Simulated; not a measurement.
**interstitial O in Nb: molecular dynamics**

Purpose: to see whether the interstitial stays in its void or moves on. The start is relaxed first. Runs: 260 steps of 1 fs under a Nosé-Hoover thermostat at 600 K; 300 steps of 1.5 fs under a Langevin thermostat at 840 K. The host cell (bcc) has 16 atoms; the extra atom is the last.

All numbers below are computed with an electronic-structure code (DFT r2SCAN, plane waves, PAW, scalar-relativistic, no spin polarisation).

## 1. The structure to begin with

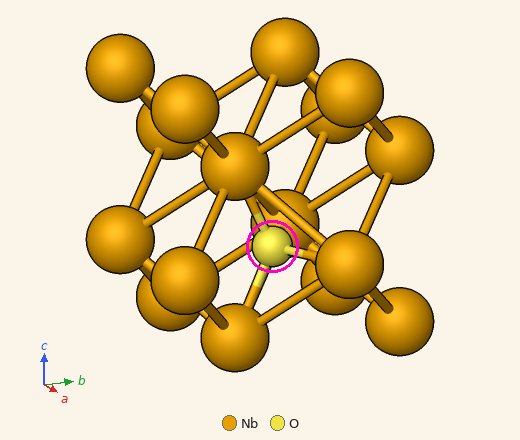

Start, viewed slightly off an axis; niobium amber, oxygen yellow. Each atom of the cell is drawn once, at one copy chosen for all pictures, so bonds across the cell's faces may be missing. Ringed: O17.

Coordinates:

```
CELL_PARAMETERS angstrom
6.60000 0.00000 0.00000
0.00000 6.60000 0.00000
0.00000 0.00000 6.60000
ATOMIC_POSITIONS crystal
Nb 0.00000 0.00000 0.00000
Nb 0.50000 0.00000 0.00000
Nb 0.00000 0.50000 0.00000
Nb 0.00000 0.00000 0.50000
Nb 0.25000 0.25000 0.25000
Nb 0.50000 0.50000 0.00000
Nb 0.50000 0.00000 0.50000
Nb 0.75000 0.25000 0.25000
Nb 0.00000 0.50000 0.50000
Nb 0.25000 0.75000 0.25000
Nb 0.25000 0.25000 0.75000
Nb 0.50000 0.50000 0.50000
Nb 0.75000 0.75000 0.25000
Nb 0.75000 0.25000 0.75000
Nb 0.25000 0.75000 0.75000
Nb 0.75000 0.75000 0.75000
O 0.74604 0.86479 0.00483
```

## 2. Relaxing the start

Contents of input.yaml:

```yaml
accuracy: low
crystal:
  lattice:
    - [6.6, 0.0, 0.0]
    - [0.0, 6.6, 0.0]
    - [0.0, 0.0, 6.6]
  atoms:
    - { symbol: Nb, position: [0.0, 0.0, 0.0] }
    - { symbol: Nb, position: [0.5, 0.0, 0.0] }
    - { symbol: Nb, position: [0.0, 0.5, 0.0] }
    - { symbol: Nb, position: [0.0, 0.0, 0.5] }
    - { symbol: Nb, position: [0.25, 0.25, 0.25] }
    - { symbol: Nb, position: [0.5, 0.5, 0.0] }
    - { symbol: Nb, position: [0.5, 0.0, 0.5] }
    - { symbol: Nb, position: [0.75, 0.25, 0.25] }
    - { symbol: Nb, position: [0.0, 0.5, 0.5] }
    - { symbol: Nb, position: [0.25, 0.75, 0.25] }
    - { symbol: Nb, position: [0.25, 0.25, 0.75] }
    - { symbol: Nb, position: [0.5, 0.5, 0.5] }
    - { symbol: Nb, position: [0.75, 0.75, 0.25] }
    - { symbol: Nb, position: [0.75, 0.25, 0.75] }
    - { symbol: Nb, position: [0.25, 0.75, 0.75] }
    - { symbol: Nb, position: [0.75, 0.75, 0.75] }
    - { symbol: O, position: [0.746045, 0.864786, 0.0048254] }
basis:
  ecutwfc: 500.0
kpoints:
  mp_grid: { grid: [2, 2, 2] }
hamiltonian:
  xc: r2scan
scf:
  occupations: { method: fermi_dirac, width: 0.05 }
  lower_state_search: "off"
relax:
  f_tol: 0.08
  max_steps: 25
  adjacent_minimum: "off"
```

Started as:

```
dft run input.yaml --threads 4 --pin off --max-ram 10240MiB --backend cpu --events-out ev --progress --plain --runs-dir out
```

The program printed, cut to the lines that bear on the results:

```text
settings of this run that can trade accuracy for cost: accuracy: low. Do not mix this run's numbers with those of runs without the same settings; the input reference describes each key
Warning: RAYON_NUM_THREADS=4 ignored (pool sized by the plan → 4); use --threads N
[...]
Pseudopotentials: kind: paw
Pseudopotential: Nb, paw, valence charge 13, recommended cutoff 500 eV (meta_gga), Nb.paw
Pseudopotential: O, paw, valence charge 6, recommended cutoff 500 eV (meta_gga), O.paw
Functional definition: r2SCAN
[...]
Crystal: 17 atoms, lattice volume = 287.496 Å³
Basis set: ecut = 500 eV, 7153 PW (Γ), exchange–correlation on 150×150×150 points (27 copies of the dense FFT grid, shifted against one another)
[...]
relax step   1: F+E_penalty+E_count = -73585.98756943 eV  Δ(F+E_penalty+E_count) = +0.000e0 eV  max|allowed force component| = 6.614e0 eV/Å  Δτ_max = 0.0000 Å  (6 SCF iters, dr2 threshold 1.00e-4 eV, accepted)
[...]
relax step   3: F+E_penalty+E_count = -73587.94513508 eV  Δ(F+E_penalty+E_count) = -5.568e-1 eV  max|allowed force component| = 7.382e-1 eV/Å  Δτ_max = 0.1097 Å  (6 SCF iters, dr2 threshold 1.00e-4 eV, accepted)
[...]
relax step   4: F+E_penalty+E_count = -73588.22231725 eV  Δ(F+E_penalty+E_count) = -2.772e-1 eV  max|allowed force component| = 1.391e0 eV/Å  Δτ_max = 0.2000 Å  (7 SCF iters, dr2 threshold 3.41e-5 eV, accepted)
[...]
SCF iter   2: F=-73588.294733 eV  HF=-73588.416908 eV  |F-HF|=1.22e-1  |Δ(HF+E_count)|=   7.45e-1  Δρ=6.58e-3  dr2=2.33e-1  dr2_τ=4.07e-2  ethr=1.10e-3  ⟨swp⟩=2.4  Hψ=1620  notcnv=0  defer=23
```

## 3. More of the same log: start relaxed

The log, continued:

```text
SCF iter   3: F=-73588.365494 eV  HF=-73588.420372 eV  |F-HF|=5.49e-2  |Δ(HF+E_count)|=   3.46e-3  Δρ=3.33e-3  dr2=8.55e-2  dr2_τ=4.00e-3  ethr=1.09e-4  ⟨swp⟩=2.0  Hψ=1637  notcnv=0  defer=59
SCF iter   4: F=-73588.407990 eV  HF=-73588.412196 eV  |F-HF|=4.21e-3  |Δ(HF+E_count)|=   8.18e-3  Δρ=1.11e-3  dr2=6.40e-3  dr2_τ=1.33e-3  ethr=4.00e-5  ⟨swp⟩=2.0  Hψ=1411  notcnv=0  defer=59
SCF iter   5: F=-73588.411782 eV  HF=-73588.411842 eV  |F-HF|=5.97e-5  |Δ(HF+E_count)|=   3.55e-4  Δρ=4.71e-4  dr2=5.55e-4  dr2_τ=6.83e-5  ethr=2.99e-6  ⟨swp⟩=2.0  Hψ=1326  notcnv=0  defer=59
SCF iter   6: F=-73588.411940 eV  HF=-73588.411958 eV  |F-HF|=1.80e-5  |Δ(HF+E_count)|=   1.17e-4  Δρ=1.14e-4  dr2=5.65e-5  dr2_τ=6.71e-6  ethr=2.59e-7  ⟨swp⟩=2.0  Hψ=1327  notcnv=0  defer=59
SCF iter   7: F=-73588.411959 eV  HF=-73588.411970 eV  |F-HF|=1.07e-5  |Δ(HF+E_count)|=   1.13e-5  Δρ=5.10e-5  dr2=1.66e-5  dr2_τ=2.39e-6  ethr=2.64e-8  ⟨swp⟩=3.0  Hψ=2783  notcnv=0
SCF 5 converged in 7 iterations: F = -73588.411959 eV  dr2 = 1.66e-5
relax step   5: F+E_penalty+E_count = -73588.41195902 eV  Δ(F+E_penalty+E_count) = -1.896e-1 eV  max|allowed force component| = 1.512e0 eV/Å  Δτ_max = 0.1940 Å  (7 SCF iters, dr2 threshold 1.00e-4 eV, accepted)
iter 1 solved again at ethr=1.17e-3 eV; its pass at ethr=3.10e-3 eV (dr2=2.51e0 eV) is discarded
SCF iter   1: F=-73586.498755 eV  HF=-73588.115912 eV  |F-HF|=1.62e0  |Δ(HF+E_count)|=         —  Δρ=1.38e-2  dr2=2.51e0  dr2_τ=2.59e0  ethr=1.17e-3  ⟨swp⟩=1.0  Hψ=3541  notcnv=0  defer=21
preconditioner: auto → Kerker (q_TF=auto, 2.597 Å⁻¹)  [metal: Δε(μ)=0.022 eV  Ē_g=4.308 eV  σ=0.050 eV  W_gap=0.11  n_scr=80 (ndim 8)  ℏωp=20.1 eV  f_vac=0.000  D(μ)=13.19/eV (n_scr^D=122)]
SCF iter   2: F=-73588.520064 eV  HF=-73588.616792 eV  |F-HF|=9.67e-2  |Δ(HF+E_count)|=   5.01e-1  Δρ=5.85e-3  dr2=1.84e-1  dr2_τ=4.72e-2  ethr=1.17e-3  ⟨swp⟩=2.1  Hψ=1452  notcnv=0  defer=21
SCF iter   3: F=-73588.561210 eV  HF=-73588.618000 eV  |F-HF|=5.68e-2  |Δ(HF+E_count)|=   1.21e-3  Δρ=3.19e-3  dr2=8.39e-2  dr2_τ=2.90e-3  ethr=8.60e-5  ⟨swp⟩=2.1  Hψ=1553  notcnv=0  defer=64
SCF iter   4: F=-73588.605142 eV  HF=-73588.607365 eV  |F-HF|=2.22e-3  |Δ(HF+E_count)|=   1.06e-2  Δρ=9.28e-4  dr2=3.67e-3  dr2_τ=6.95e-4  ethr=3.92e-5  ⟨swp⟩=2.0  Hψ=1441  notcnv=0  defer=64
SCF iter   5: F=-73588.607156 eV  HF=-73588.607223 eV  |F-HF|=6.65e-5  |Δ(HF+E_count)|=   1.42e-4  Δρ=4.02e-4  dr2=4.11e-4  dr2_τ=6.63e-5  ethr=1.72e-6  ⟨swp⟩=2.0  Hψ=1323  notcnv=0  defer=64
SCF iter   6: F=-73588.607292 eV  HF=-73588.607306 eV  |F-HF|=1.40e-5  |Δ(HF+E_count)|=   8.29e-5  Δρ=1.11e-4  dr2=4.85e-5  dr2_τ=5.54e-6  ethr=4.67e-8  ⟨swp⟩=2.1  Hψ=3252  notcnv=0
SCF iter   7: F=-73588.607310 eV  HF=-73588.607315 eV  |F-HF|=5.05e-6  |Δ(HF+E_count)|=   9.41e-6  Δρ=4.31e-5  dr2=9.52e-6  dr2_τ=1.34e-6  ethr=2.27e-8  ⟨swp⟩=3.0  Hψ=2775  notcnv=0
SCF 6 converged in 7 iterations: F = -73588.607310 eV  dr2 = 9.52e-6
relax step   6: F+E_penalty+E_count = -73588.60731018 eV  Δ(F+E_penalty+E_count) = -1.954e-1 eV  max|allowed force component| = 3.429e-1 eV/Å  Δτ_max = 0.2000 Å  (7 SCF iters, dr2 threshold 1.00e-4 eV, accepted)
SCF iter   1: F=-73588.091650 eV  HF=-73588.532728 eV  |F-HF|=4.41e-1  |Δ(HF+E_count)|=         —  Δρ=6.93e-3  dr2=6.37e-1  dr2_τ=6.09e-1  ethr=2.79e-3  ⟨swp⟩=3.5  Hψ=1890  notcnv=0  defer=58
preconditioner: auto → Kerker (q_TF=auto, 2.597 Å⁻¹)  [metal: Δε(μ)=0.046 eV  Ē_g=4.316 eV  σ=0.050 eV  W_gap=0.22  n_scr=80 (ndim 8)  ℏωp=20.1 eV  f_vac=0.000  D(μ)=13.24/eV (n_scr^D=122)]
SCF iter   2: F=-73588.612298 eV  HF=-73588.631123 eV  |F-HF|=1.88e-2  |Δ(HF+E_count)|=   9.84e-2  Δρ=2.78e-3  dr2=3.88e-2  dr2_τ=1.23e-2  ethr=2.98e-4  ⟨swp⟩=2.2  Hψ=1679  notcnv=0  defer=68
SCF iter   3: F=-73588.618960 eV  HF=-73588.632269 eV  |F-HF|=1.33e-2  |Δ(HF+E_count)|=   1.15e-3  Δρ=1.54e-3  dr2=1.94e-2  dr2_τ=6.21e-4  ethr=1.81e-5  ⟨swp⟩=2.0  Hψ=1103  notcnv=0  defer=68
SCF iter   4: F=-73588.629900 eV  HF=-73588.630014 eV  |F-HF|=1.14e-4  |Δ(HF+E_count)|=   2.25e-3  Δρ=3.08e-4  dr2=3.59e-4  dr2_τ=4.86e-5  ethr=9.07e-6  ⟨swp⟩=2.0  Hψ=1340  notcnv=0  defer=68
SCF iter   5: F=-73588.628502 eV  HF=-73588.628581 eV  |F-HF|=7.94e-5  |Δ(HF+E_count)|=   1.43e-3  Δρ=1.53e-4  dr2=1.19e-4  dr2_τ=2.13e-5  ethr=1.68e-7  ⟨swp⟩=2.0  Hψ=1325  notcnv=0  defer=68
SCF iter   6: F=-73588.628580 eV  HF=-73588.628580 eV  |F-HF|=1.60e-7  |Δ(HF+E_count)|=   8.24e-7  Δρ=4.37e-5  dr2=5.86e-6  dr2_τ=7.36e-7  ethr=3.43e-9  ⟨swp⟩=2.0  Hψ=3238  notcnv=0
SCF 7 converged in 6 iterations: F = -73588.628580 eV  dr2 = 5.86e-6
relax step   7: F+E_penalty+E_count = -73588.62857992 eV  Δ(F+E_penalty+E_count) = -2.127e-2 eV  max|allowed force component| = 4.873e-2 eV/Å  Δτ_max = 0.1007 Å  (6 SCF iters, dr2 threshold 7.35e-6 eV, accepted)
iter 1 solved again at ethr=2.73e-9 eV; its pass at ethr=3.10e-3 eV (dr2=5.85e-6 eV) is discarded
SCF iter   1: F=-73588.628580 eV  HF=-73588.628580 eV  |F-HF|=1.55e-7  |Δ(HF+E_count)|=         —  Δρ=4.37e-5  dr2=5.85e-6  dr2_τ=7.37e-7  ethr=2.73e-9  ⟨swp⟩=1.0  Hψ=2499  notcnv=0  defer=68
preconditioner: auto → Kerker (q_TF=auto, 2.597 Å⁻¹)  [metal: Δε(μ)=0.059 eV  Ē_g=4.319 eV  σ=0.050 eV  W_gap=0.28  n_scr=80 (ndim 8)  ℏωp=20.1 eV  f_vac=0.000  D(μ)=13.66/eV (n_scr^D=122)]
SCF iter   2: F=-73588.628582 eV  HF=-73588.628581 eV  |F-HF|=7.94e-7  |Δ(HF+E_count)|=   1.16e-6  Δρ=2.74e-5  dr2=1.92e-6  dr2_τ=1.82e-7  ethr=2.73e-9  ⟨swp⟩=2.0  Hψ=1295  notcnv=0  defer=68
SCF iter   3: F=-73588.628582 eV  HF=-73588.628582 eV  |F-HF|=8.14e-8  |Δ(HF+E_count)|=   9.23e-7  Δρ=1.39e-5  dr2=6.54e-7  dr2_τ=4.69e-8  ethr=8.97e-10  ⟨swp⟩=2.0  Hψ=1253  notcnv=0  defer=68
SCF iter   4: F=-73588.628582 eV  HF=-73588.628582 eV  |F-HF|=2.58e-8  |Δ(HF+E_count)|=   2.87e-7  Δρ=2.12e-6  dr2=3.43e-8  dr2_τ=3.43e-9  ethr=4.67e-11  ⟨swp⟩=2.0  Hψ=3621  notcnv=0
SCF 8 converged in 4 iterations: F = -73588.628582 eV  dr2 = 3.43e-8
relax step   8: F+E_penalty+E_count = -73588.62858243 eV  Δ(F+E_penalty+E_count) = -2.501e-6 eV  max|allowed force component| = 4.893e-2 eV/Å  Δτ_max = 0.0000 Å  (4 SCF iters, accepted)
iter 1 solved again at ethr=1.60e-11 eV; its pass at ethr=3.10e-3 eV (dr2=3.43e-8 eV) is discarded
SCF iter   1: F=-73588.628582 eV  HF=-73588.628582 eV  |F-HF|=2.58e-8  |Δ(HF+E_count)|=         —  Δρ=2.12e-6  dr2=3.43e-8  dr2_τ=3.43e-9  ethr=1.60e-11  ⟨swp⟩=1.0  Hψ=3069  notcnv=0  defer=57
preconditioner: auto → Kerker (q_TF=auto, 2.597 Å⁻¹)  [metal: Δε(μ)=0.059 eV  Ē_g=4.317 eV  σ=0.050 eV  W_gap=0.28  n_scr=80 (ndim 8)  ℏωp=20.1 eV  f_vac=0.000  D(μ)=13.67/eV (n_scr^D=122)]
SCF iter   2: F=-73588.628582 eV  HF=-73588.628582 eV  |F-HF|=2.15e-9  |Δ(HF+E_count)|=   1.50e-9  Δρ=1.06e-6  dr2=5.11e-9  dr2_τ=8.20e-10  ethr=1.60e-11  ⟨swp⟩=3.4  Hψ=2273  notcnv=0
SCF 9 converged in 2 iterations: F = -73588.628582 eV  dr2 = 5.11e-9
SCF converged after 2 iterations
Free energy (F): -73588.628582 eV
Harris-Foulkes:  -73588.628582 eV  (|F-HF|=2.15e-9)
Internal energy: -73588.521130 eV  (E = F + TS)
E sigma→0 (E₀):  -73588.574856 eV
Entropy (-TS):   -0.107452 eV (-6.321 meV/atom)
Fermi energy:    18.255594 eV
--- Per-component energies (eV) ---
  E_band       = -1162.961712
  E_kinetic    = 6499.669153
  E_local      = -11201.950285  (includes V_loc(G=0)·N_el)
  E_nonlocal   = 1956.611651
  E_hartree    = 3505.746265
  E_xc         = -2796.076209
  E_vxc        = -3904.342727  (∫ρ·V_xc dr)
  E_paw        = -49604.155161  (= ΣΔE_a)
  E_vpaw       = -1769.562774  (= ΣTr[D̂ρ^β])
  E_aug_tail   = 0.001108  (compensation charges beyond the density's cutoff)
  E_vtau       = 245.119826  (kinetic-family band-sum trace: ∫τ·v_τ [+ j·A + Jᵃ·Aᵃ] dr)
  E_ewald      = -21945.256820
  E_core_change = -3.110832  (= ΣΔE_core)
  E_smearing   = -0.107452  (= −TS)
  E_closure    = 0.000000  (closes the sum)
  Σ components = -73588.628582   (vs F -73588.628582, Δ=0.00e0)
--- Forces (eV/Å), atoms counted from 1 ---
  atom   1  Nb    -0.02087560    -0.03127137     0.00324261
  atom   2  Nb     0.02876845    -0.03038963     0.00391955
  atom   3  Nb    -0.03718601     0.03675982     0.00078224
  atom   4  Nb    -0.00093370    -0.01949434    -0.00330853
  atom   5  Nb     0.00038801    -0.00459211    -0.01930238
  atom   6  Nb     0.03641959     0.02499596     0.00078922
  atom   7  Nb     0.00176161    -0.01577415    -0.00337229
  atom   8  Nb    -0.00300970    -0.00445336    -0.01579014
  atom   9  Nb    -0.00280848     0.01914844    -0.00048493
  atom  10  Nb    -0.00249000     0.00453361    -0.01199407
  atom  11  Nb     0.00088231    -0.00407841     0.01288593
  atom  12  Nb     0.01187422     0.02494970    -0.00070439
  atom  13  Nb    -0.00420256    -0.00139143    -0.04893476
  atom  14  Nb    -0.00191970     0.00044164     0.02090242
  atom  15  Nb    -0.00330541    -0.00126205     0.01335626
  atom  16  Nb    -0.00409431    -0.00171713     0.04311336
  atom  17  O      0.00069701     0.00355758     0.00479517
  max |Σ_I F_I| component: 1.05e-4 eV/Å
--- Relaxed structure (8 steps of the walk, 8 accepted, 0 SCFs on fresh bases) ---
  F+E_penalty+E_count = -73588.62858243 eV   max|allowed force component| = 4.893e-2 eV/Å
  atoms:
    - { symbol: Nb, position: [-0.002271188243352923, 0.004803270884284272, 0.00025272463302886843] }
    - { symbol: Nb, position: [0.5016984153761884, 0.004814475525292905, 0.00024415133777378384] }
    - { symbol: Nb, position: [-0.002026415579421369, 0.5086341677367425, 0.0002807663458841966] }
    - { symbol: Nb, position: [0.007956449777308314, 0.015165442519468776, 0.5003113451808713] }
    - { symbol: Nb, position: [0.24974171945324022, 0.2567862305879683, 0.2435804713399883] }
    - { symbol: Nb, position: [0.5016107977746724, 0.5088277354852041, 0.00027948932258663065] }
    - { symbol: Nb, position: [0.4915868023388258, 0.01512121307650106, 0.5003075665726904] }
    - { symbol: Nb, position: [0.7497868263877535, 0.25679261209064286, 0.2520518708316995] }
    - { symbol: Nb, position: [0.00801123628794626, 0.4982857616493701, 0.5002951055533018] }
    - { symbol: Nb, position: [0.2498063578530199, 0.756713258154207, 0.2520789085170619] }
    - { symbol: Nb, position: [0.24973355741585165, 0.2567895268231323, 0.7570723307355001] }
    - { symbol: Nb, position: [0.491487396986952, 0.4982881960584789, 0.5002942078611029] }
    - { symbol: Nb, position: [0.7498318208662477, 0.7567474559272804, 0.29623324094578946] }
    - { symbol: Nb, position: [0.7497719688395389, 0.25674648916365006, 0.7484291394588715] }
    - { symbol: Nb, position: [0.2498130139392342, 0.7567733076005301, 0.7485058932816594] }
    - { symbol: Nb, position: [0.7498277108745071, 0.7567446682917015, 0.7043426404269658] }
    - { symbol: O, position: [0.7496785296514873, 0.7567521884255444, 0.0002655476552241164] }
settings of this run that can trade accuracy for cost: accuracy: low. Do not mix this run's numbers with those of runs without the same settings; the input reference describes each key
```

It took 43 s on 4 threads of Intel Xeon Platinum 8488C (Sapphire Rapids), shared host; peak memory 1.6 GiB.

Step by step:

```tsv
step	energy from step 1 (eV/cell)	largest force component (eV/Å)
1	0.0000	6.6136
2	-1.4008	1.4370
3	-1.9576	0.7382
4	-2.2347	1.3914
5	-2.4244	1.5123
6	-2.6197	0.3429
7	-2.6410	0.0487
8	-2.6410	0.0489
```

Step 1 is the start. Step 8 solves the same geometry again.

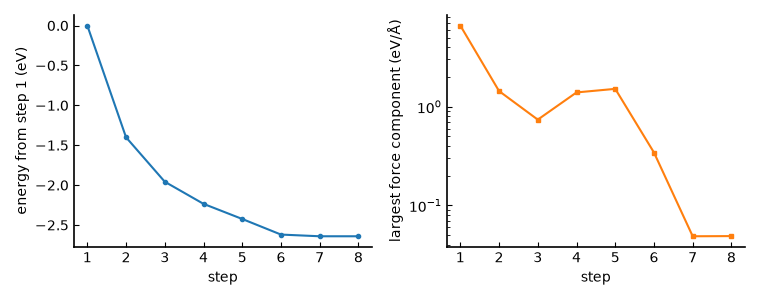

How energy and force went from step to step.

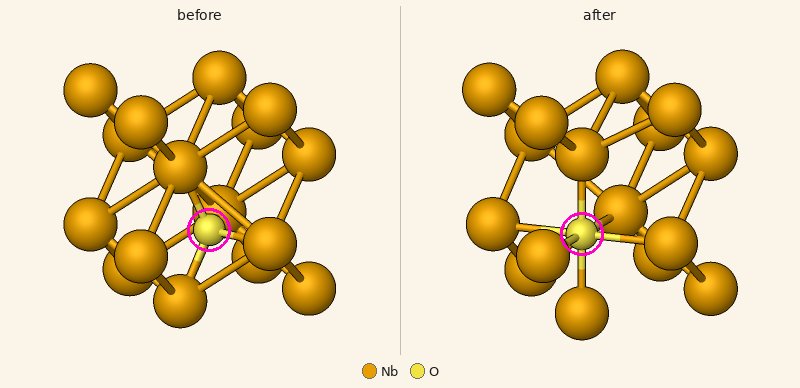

Before and after, at one scale. Each atom of the cell is drawn once, at one copy chosen for all pictures, so bonds across the cell's faces may be missing.

The atom that moved most is O17, by 0.71 Å.

## 4. Run 1

260 steps of 1 fs under a Nosé-Hoover thermostat at 600 K, from the relaxed start.

Contents of input.yaml:

```yaml
accuracy: low
crystal:
  lattice:
    - [6.6, 0.0, 0.0]
    - [0.0, 6.6, 0.0]
    - [0.0, 0.0, 6.6]
  atoms:
    - { symbol: Nb, position: [-0.00227119, 0.00480327, 0.00025272] }
    - { symbol: Nb, position: [0.50169842, 0.00481448, 0.00024415] }
    - { symbol: Nb, position: [-0.00202642, 0.50863417, 0.00028077] }
    - { symbol: Nb, position: [0.00795645, 0.01516544, 0.50031135] }
    - { symbol: Nb, position: [0.24974172, 0.25678623, 0.24358047] }
    - { symbol: Nb, position: [0.5016108, 0.50882774, 0.00027949] }
    - { symbol: Nb, position: [0.4915868, 0.01512121, 0.50030757] }
    - { symbol: Nb, position: [0.74978683, 0.25679261, 0.25205187] }
    - { symbol: Nb, position: [0.00801124, 0.49828576, 0.50029511] }
    - { symbol: Nb, position: [0.24980636, 0.75671326, 0.25207891] }
    - { symbol: Nb, position: [0.24973356, 0.25678953, 0.75707233] }
    - { symbol: Nb, position: [0.4914874, 0.4982882, 0.50029421] }
    - { symbol: Nb, position: [0.74983182, 0.75674746, 0.29623324] }
    - { symbol: Nb, position: [0.74977197, 0.25674649, 0.74842914] }
    - { symbol: Nb, position: [0.24981301, 0.75677331, 0.74850589] }
    - { symbol: Nb, position: [0.74982771, 0.75674467, 0.70434264] }
    - { symbol: O, position: [0.74967853, 0.75675219, 0.00026555] }
basis:
  ecutwfc: 500.0
kpoints:
  mp_grid: { grid: [2, 2, 2] }
hamiltonian:
  xc: r2scan
scf:
  occupations: { method: fermi_dirac, width: 0.05 }
  lower_state_search: "off"
md:
  timestep: 1
  n_steps: 260
  ensemble: nvt_nose_hoover
  temperature: 600.0
  initial_velocities: maxwell_boltzmann
  seed: 377731
  nose_hoover: { tau: 200.0, chain_length: 1 }
```

Started as:

```
dft run input.yaml --threads 4 --pin off --max-ram 10240MiB --backend cpu --events-out ev --progress --plain --runs-dir out
```

The program printed, cut to the lines that bear on the results:

```text
Warning: md: disabling space-group detection — thermal motion breaks the input geometry's symmetry, so no spatial operation reduces the k-mesh or symmetrises the density; time reversal is kept, so that k and −k are solved as one point where they differ and the mesh holds both, and exact [...]
settings of this run that can trade accuracy for cost: accuracy: low. Do not mix this run's numbers with those of runs without the same settings; the input reference describes each key
Warning: RAYON_NUM_THREADS=4 ignored (pool sized by the plan → 4); use --threads N
[...]
[... 1 set-up line as earlier in the session ...]
[...]
md step    18: t =    18.00 fs  T =   380.6 K  F+E_penalty+E_count = -73588.17408159 eV  E_kin = 0.787102 eV  conserved = -73587.38751936 eV  (2 SCF iters)
[...]
md step    27: t =    27.00 fs  T =   200.4 K  F+E_penalty+E_count = -73587.80018282 eV  E_kin = 0.414536 eV  conserved = -73587.38734281 eV  (3 SCF iters)
[...]
md step    35: t =    35.00 fs  T =    93.2 K  F+E_penalty+E_count = -73587.57724279 eV  E_kin = 0.192773 eV  conserved = -73587.38728123 eV  (2 SCF iters)
md step    36: t =    36.00 fs  T =    86.0 K  F+E_penalty+E_count = -73587.56217695 eV  E_kin = 0.177827 eV  conserved = -73587.38728772 eV  (3 SCF iters)
```

## 5. More of the same log: dynamics from the start

Output, continued, cut to the lines that bear on the results:

```text
md step    37: t =    37.00 fs  T =    80.1 K  F+E_penalty+E_count = -73587.54986309 eV  E_kin = 0.165631 eV  conserved = -73587.38729502 eV  (2 SCF iters)
[...]
md step    57: t =    57.00 fs  T =   195.8 K  F+E_penalty+E_count = -73587.78402346 eV  E_kin = 0.405019 eV  conserved = -73587.38745039 eV  (2 SCF iters)
[...]
  atom   7  Nb    -0.50376826    -0.63375276     0.49705993
  atom   8  Nb     0.05507680     0.19910880     0.70493823
[...]
--- MD trajectory: 260 steps, t = 0.0 → 260.0 fs ---
  final state: T = 503.2 K   F+E_penalty+E_count = -73587.82719140 eV   E_kin = 1.040601 eV
  conserved energy: peak-to-peak 4.119e-4 eV (2.423e-5 eV/atom) over 260.0 fs
settings of this run that can trade accuracy for cost: accuracy: low. Do not mix this run's numbers with those of runs without the same settings; the input reference describes each key
```

It took 14 min on 4 threads of Intel Xeon Platinum 8488C (Sapphire Rapids), shared host; peak memory 1.8 GiB.

(Part 1 of 3 ends here.)
